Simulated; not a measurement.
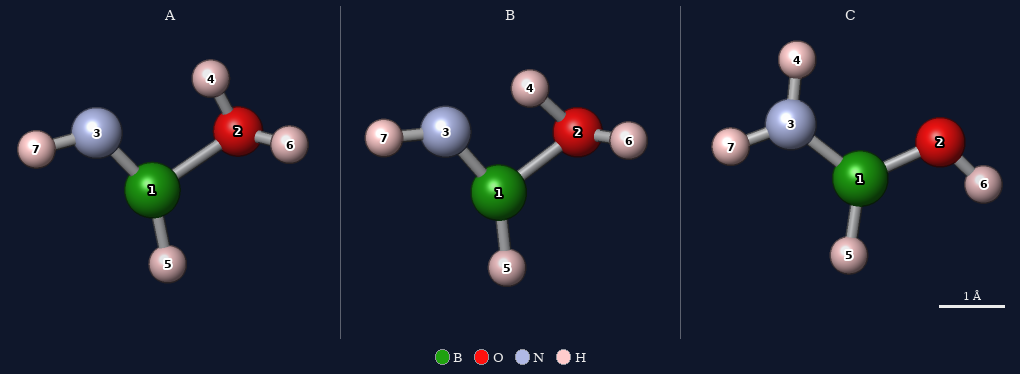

Three geometries of BNH$_{4}$O: a saddle point and the two minima that it joins, in shuffled order. A ball-and-stick model, seen at a tilt. Sticks join atoms that are closer than about 1.2 times the sum of their covalent radii (a little more with hydrogen).

Stationary points at PBE0-D4/def2-TZVP, single-point energies with CCSD(T)/CBS, r2SCAN-D4, B3LYP-D4, B97M-V (def2-TZVPP where no basis is named). The energies are electronic, without zero-point or thermal terms, and both ends are the minima reached downhill from the saddle, with any fragments still in contact. CCSD(T)/CBS stands for a frozen-core estimate: MP2 correlation extrapolated from def2-TZVPP and def2-QZVPP, CCSD(T) minus MP2 from the smaller set.

**Identify the saddle point and describe the reaction.**

Frame B is the saddle point. From C over the saddle to A, a bond forms: O2–H4 (2.62 → 1.10 → 0.98 Å). A bond breaks: N3–H4 (1.01 → 1.51 → 2.02 Å). Bonds that stay but change much: B1–O2 (1.37 → 1.58 → 1.65 Å). The saddle has one imaginary mode, 937i cm⁻¹. With CCSD(T)/CBS the barrier is 2.92 eV from C and 0.16 eV from A, and A lies 2.76 eV above C.

```csv
level,barrier from C (eV),barrier from A (eV),A less C (eV)
CCSD(T)/CBS,2.92,0.16,2.76
r2SCAN-D4,2.86,0.09,2.77
B3LYP-D4,2.92,0.14,2.78
B97M-V,2.98,0.19,2.79
```

Against CCSD(T)/CBS, B3LYP-D4 comes closest on the barrier from C (+0.01 eV) and B97M-V misses most (+0.06 eV).

Wall time of the runs with 7 atoms in the input, where recorded: B3LYP-D4/def2-TZVPP (3 runs), 0.7 to 0.75 s each; r2SCAN-D4/def2-TZVPP (3 runs), 1 to 1.1 s each; B97M-V/def2-TZVPP (3 runs), 1.8 to 2 s each; PBE0-D4/def2-TZVP vibrational analysis (3 runs), 21 to 22 s each. They ran on 2 threads of Intel Xeon 6975P-C. The times give a sense of scale, and aren't a controlled comparison. The hosts were shared with other jobs. The program was a development build.
